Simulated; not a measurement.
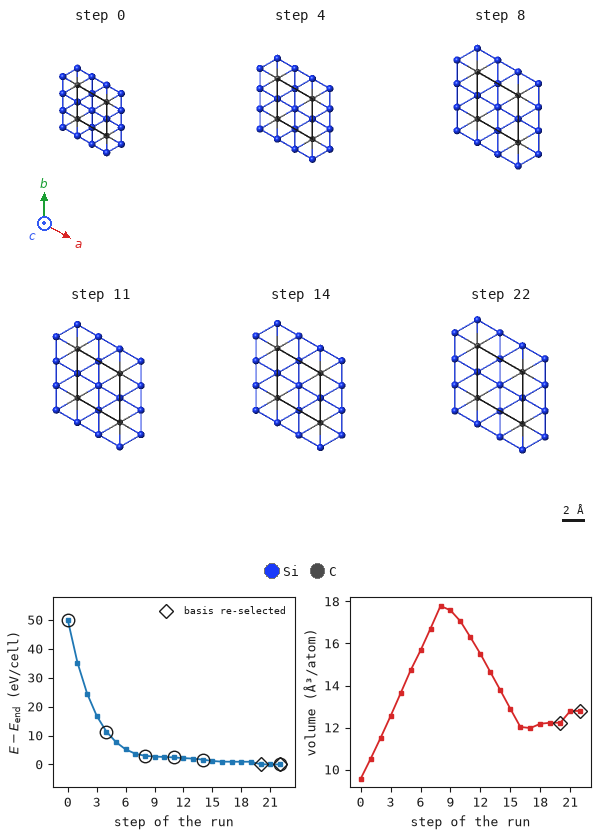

Frames of a relaxation of crystalline Si3C (a generated structure, set up in P6/mmm) (coarse preliminary run), marked on the history of the run. A ball-and-stick model of the cell of the calculation, seen along the c axis.

Theory: DFT PBE, scalar-relativistic, plane waves, PAW. Settings: plane-wave cutoff 420 eV; k-point mesh 6 × 6 × 4; occupations gaussian; smearing width 0.1 eV; no spin polarisation; cell and atoms relaxed; force threshold 0.04 eV/Å; at most 70 steps.

> Describe the path.

After 20 accepted moves (22 points after the start) the energy has fallen by 49.849 eV per cell of the calculation. All forces vanish by symmetry, so only the cell relaxes. Pressure: 483.98 GPa at the start and 0.15 GPa at the end. At 2 points the geometry stayed and the basis and grid were re-selected for the new cell (energy shift of 0.863 eV per cell of the calculation at most each time). The atoms keep their places relative to the cell (all moves are under 0.005 Å). Cell: a = b 3.153 → 4.861 Å (+54.1 %), c 4.443 → 2.501 Å (−43.7 %). Volume +33.8 %. Near-neighbour distances that change, for instance: Si–Si 4.443 → 2.501 Å, Si–Si 2.731 → 4.209 Å, C–Si 1.577 → 2.430 Å, Si–Si 1.577 → 2.430 Å. The space group stays P6/mmm (No. 191). Energy changes below include the shifts from bases selected anew. From step 0 to 4: volume +42.5 %, energy −38.495 eV per cell of the calculation. From step 4 to 8: volume +30.5 %, energy −8.383 eV per cell of the calculation. From step 8 to 11: volume −8.4 %, energy −0.558 eV per cell of the calculation. From step 11 to 14: volume −15.5 %, energy −0.753 eV per cell of the calculation. From step 14 to 22: volume −7.1 %, energy −1.660 eV per cell of the calculation.

| step | E − E(0), meV/atom | pressure, GPa | volume, Å³/atom | note |
| --- | --- | --- | --- | --- |
| 0 | 0.00 | 483.98 | 9.564 |  |
| 1 | -3665.14 | 341.22 | 10.516 |  |
| 2 | -6335.05 | 236.22 | 11.512 |  |
| 3 | -8271.67 | 161.12 | 12.550 |  |
| 4 | -9623.66 | 106.91 | 13.628 |  |
| 5 | -10535.33 | 70.13 | 14.719 |  |
| 6 | -11163.90 | 41.97 | 15.670 |  |
| 7 | -11534.03 | 22.92 | 16.713 |  |
| 8 | -11719.32 | 7.86 | 17.786 |  |
| 9 | -11783.92 | 2.89 | 17.578 |  |
| 10 | -11815.97 | 0.23 | 17.055 |  |
| 11 | -11858.82 | -0.68 | 16.293 |  |
| 12 | -11915.05 | -1.96 | 15.504 |  |
| 13 | -11960.52 | -1.62 | 14.636 |  |
| 14 | -12047.18 | -1.72 | 13.771 |  |
| 15 | -12165.19 | -0.34 | 12.891 |  |
| 16 | -12224.01 | 3.19 | 12.031 |  |
| 17 | -12228.57 | 2.63 | 11.978 |  |
| 18 | -12230.26 | 0.49 | 12.183 |  |
| 19 | -12230.28 | -0.01 | 12.231 |  |
| 20 | -12446.12 | 5.88 | 12.231 | same geometry, new basis |
| 21 | -12461.74 | 0.15 | 12.792 |  |
| 22 | -12462.29 | 0.15 | 12.792 | same geometry, new basis |

The PBE cell relaxation behind this (4 atoms in its input) took 13 s (wall time) on one thread of Intel Xeon 6975P-C (Granite Rapids). Command: `dft run input.yaml --threads 1 --pin off --max-ram 2048MiB --backend cpu --events-out ev --progress --plain --runs-dir out`. The host was shared, so the time is rough. The program was a development build.
